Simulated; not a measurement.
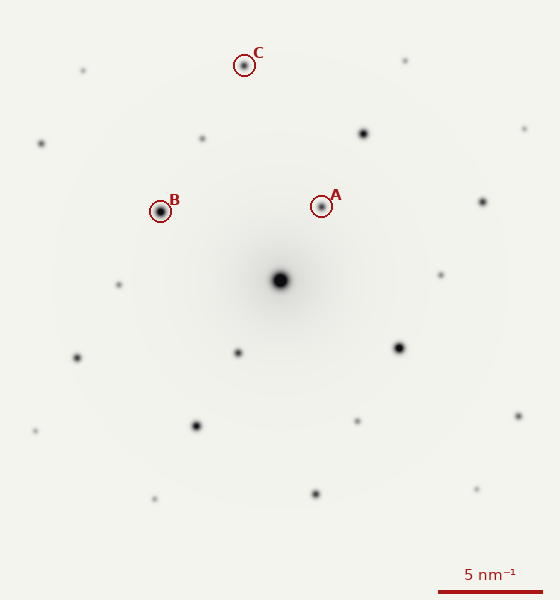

Computed electron diffraction pattern, 100 kV, single scattering only, B = 0.8 Å². The zone axis points towards the electron source and the pattern is seen from the source side.

AlC, space group Fm-3m (No. 225), a = 4.27 Å. Structure: the geometry relaxed with the program, DFT PBE, scalar-relativistic, plane waves, PAW; the starting structure was generated, so it need not be a known form of this composition.

```cif
data_structure
_symmetry_space_group_name_H-M 'Fm-3m'
_symmetry_Int_Tables_number 225
_cell_length_a 4.2697
_cell_length_b 4.2697
_cell_length_c 4.2697
_cell_angle_alpha 90.000
_cell_angle_beta 90.000
_cell_angle_gamma 90.000
_cell_volume 77.84
loop_
_atom_site_label
_atom_site_type_symbol
_atom_site_symmetry_multiplicity
_atom_site_Wyckoff_symbol
_atom_site_fract_x
_atom_site_fract_y
_atom_site_fract_z
_atom_site_occupancy
Al1 Al 4 a 0.00000 0.00000 0.00000 1
C1 C 4 b 0.50000 0.00000 0.00000 1
```

Spot A is indexed -1 1 1 and spot B 0 -2 2.

### What are the indices of the remaining marked spot?

C = 2A + B = -2 0 4 (d = 0.955 Å).

### Give [uvw].

The cross product of A and B is parallel to [211]; every spot obeys hu + kv + lw = 0.

### What are the spacings of A and B and the angle between them?

d(A) = 2.465 Å, d(B) = 1.510 Å, and the angle is 90.0°.

The PBE cell relaxation behind this (2 atoms in its input) took 21 s (wall time) on one thread of Intel Xeon at 2.5 GHz (Skylake/Cascade Lake), with a peak memory of 0.37 GiB. Launch command: `dft run input.yaml --threads 1 --pin off --max-ram 2560MiB --backend cpu --events-out ev --progress --plain --runs-dir out`. The host was shared with other jobs. The program was a development build.
